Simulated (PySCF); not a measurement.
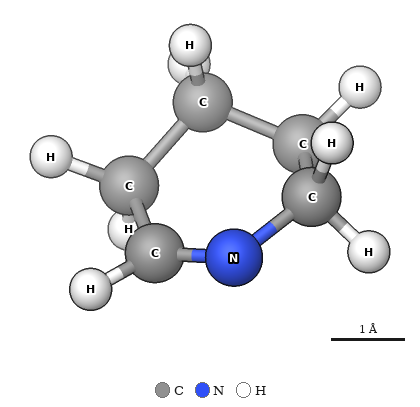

The structure (ball-and-stick view, seen at a tilt). Bond lengths as drawn: C–C 1.50 to 1.55 Å, C–H 1.04 to 1.17 Å and C–N 1.26 to 1.45 Å.

**NMR shielding calculation, with input and output: C5H9N**

C5H9N (1-piperideine), SMILES C1=NCCCC1, computed with GIAO B3LYP/pcSseg-1 NMR shielding, non-relativistic, gas phase (PySCF 2.14.0).

The geometry comes from this level: GFN2-xTB, MD frame at 5713.5 fs, 220 K. Figures and captions count atoms from 1; the log counts them from 0 in places.

### Output
```
coarse grid: 12072 points
cycle   1  E = -250.5463442602  dE =  6.483e-01  |g| = 4.212e-01  |ddm| = 3.377e+00
cycle   2  E = -250.5055974643  dE =  4.075e-02  |g| = 6.040e-01  |ddm| = 1.029e+00
cycle   3  E = -250.5910878029  dE = -8.549e-02  |g| = 1.240e-01  |ddm| = 6.172e-01
cycle   4  E = -250.5939222025  dE = -2.834e-03  |g| = 5.085e-02  |ddm| = 1.147e-01
cycle   5  E = -250.5945046184  dE = -5.824e-04  |g| = 7.047e-03  |ddm| = 4.727e-02
cycle   6  E = -250.5945138815  dE = -9.263e-06  |g| = 2.685e-03  |ddm| = 8.143e-03
final grid: 115384 points
cycle   7  E = -250.6429750570  dE = -3.311e-05  |g| = 6.446e-03  |ddm| = 2.178e-02
cycle   8  E = -250.6429661009  dE =  8.956e-06  |g| = 8.851e-03  |ddm| = 1.250e-02
cycle   9  E = -250.6429855842  dE = -1.948e-05  |g| = 4.816e-04  |ddm| = 7.249e-03
cycle  10  E = -250.6429856043  dE = -2.013e-08  |g| = 3.983e-04  |ddm| = 6.430e-04
cycle  11  E = -250.6429856382  dE = -3.390e-08  |g| = 6.130e-05  |ddm| = 3.250e-04
cycle  12  E = -250.6429856390  dE = -7.581e-10  |g| = 1.706e-05  |ddm| = 7.569e-05
```

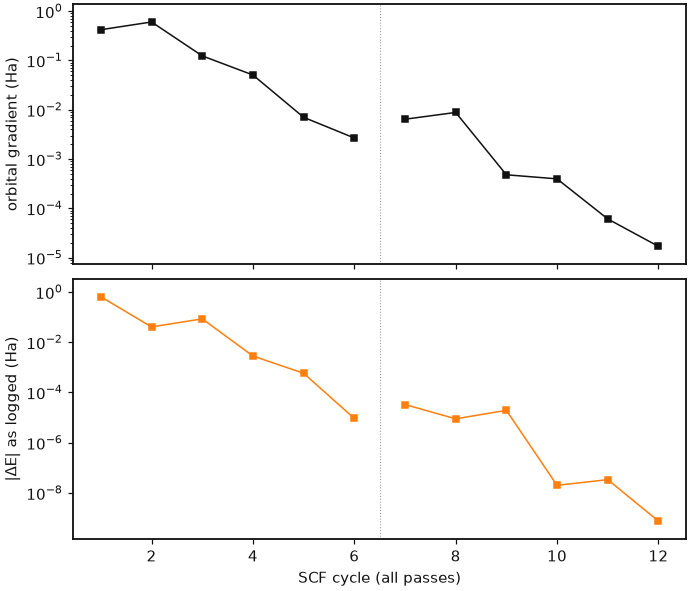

Convergence of the self-consistent field: orbital gradient and size of the energy change against the SCF cycle. The dotted line marks the change from a coarse to the final integration grid. The first 6 cycles use a coarse grid, the final grid takes over at cycle 7, and the field converges after 12 cycles in all.

```
converged SCF energy = -250.6429856390

GIAO shielding tensors (ppm)
atom      isotropic    diamagn.    paramagn.     s11        s22        s33       span
  0 C       14.039     248.880    -234.841    -97.740     21.703    118.153    215.892
  1 N     -112.505     330.161    -442.666   -451.849   -149.375    263.708    715.557
  2 C      122.124     244.076    -121.952    103.880    123.028    139.464     35.584
  3 C      156.926     245.377     -88.451    150.140    156.123    164.514     14.374
  4 C      158.769     246.828     -88.059    148.056    163.909    164.343     16.287
  5 C      140.214     248.656    -108.442    122.045    146.166    152.431     30.387
  6 H       23.768      22.253       1.516     21.287     22.556     27.462      6.175
  7 H       27.089      30.292      -3.204     23.165     26.511     31.590      8.425
  8 H       26.806      26.146       0.660     22.999     25.996     31.423      8.424
  9 H       31.296      37.230      -5.934     27.452     30.142     36.294      8.843
 10 H       29.573      33.239      -3.667     25.528     27.462     35.727     10.199
 11 H       30.199      31.225      -1.026     26.572     28.407     35.619      9.047
 12 H       29.601      34.039      -4.438     25.574     27.504     35.727     10.153
 13 H       29.795      32.923      -3.128     27.208     28.219     33.958      6.750
 14 H       28.181      26.827       1.354     24.618     26.576     33.348      8.730
```

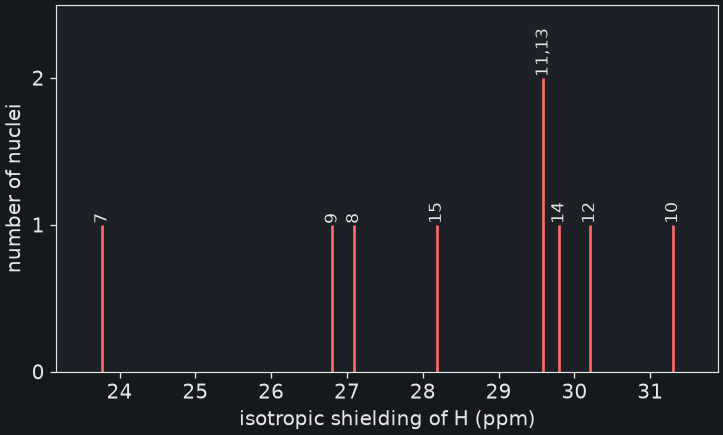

Isotropic shieldings of the hydrogen nuclei in this fixed geometry, labelled by atom number; shielding grows to the right, so chemical shift grows to the left. The least shielded is H7 (23.8 ppm), the most shielded H10 (31.3 ppm).

The run was set up as follows.

### Input
```
{"job": {"kind": "nmr", "xc": "B3LYP", "basis": "pcSseg-1", "pop": false}, "charge": 0, "multiplicity": 1}
C      3.482195    -2.529045     2.306304
N      4.152626    -2.405192     1.249173
C      3.731969    -1.369628     0.326182
C      2.413148    -0.640048     0.520064
C      2.229034    -0.321597     1.975928
C      2.338818    -1.644803     2.773066
H      3.836423    -3.194789     3.104903
H      3.768611    -1.971594    -0.592020
H      4.605992    -0.607109     0.225203
H      1.661159    -1.278308     0.204441
H      2.411616     0.283512    -0.118730
H      2.968867     0.402096     2.324778
H      1.265411     0.188407     2.212826
H      1.436196    -2.216324     2.618791
H      2.514740    -1.455403     3.917054
```

The first line tells a small driver script what to run in PySCF; the rest is the geometry in Å.

Run as:
```bash
OMP_NUM_THREADS=1 python <driver script> task.json out
```

### Key numbers

```json
{"quantity": "outcome", "value": "converged"}
{"quantity": "total energy", "value": "−250.642986 hartree"}
{"quantity": "HOMO", "value": "−6.67 eV"}
{"quantity": "LUMO", "value": "−0.03 eV"}
{"quantity": "dipole moment", "value": "2.13 D"}
{"quantity": "isotropic shielding, C", "value": "14.0 to 158.8 ppm"}
{"quantity": "isotropic shielding, N", "value": "−112.5 ppm"}
{"quantity": "isotropic shielding, H", "value": "23.8 to 31.3 ppm"}
{"quantity": "hardware", "value": "1 CPU thread, shared host"}
{"quantity": "wall time", "value": "13 s"}
{"quantity": "peak memory", "value": "0.79 GiB"}
```

Hardware: one thread of Arm Neoverse V1. The machine was shared with other jobs.
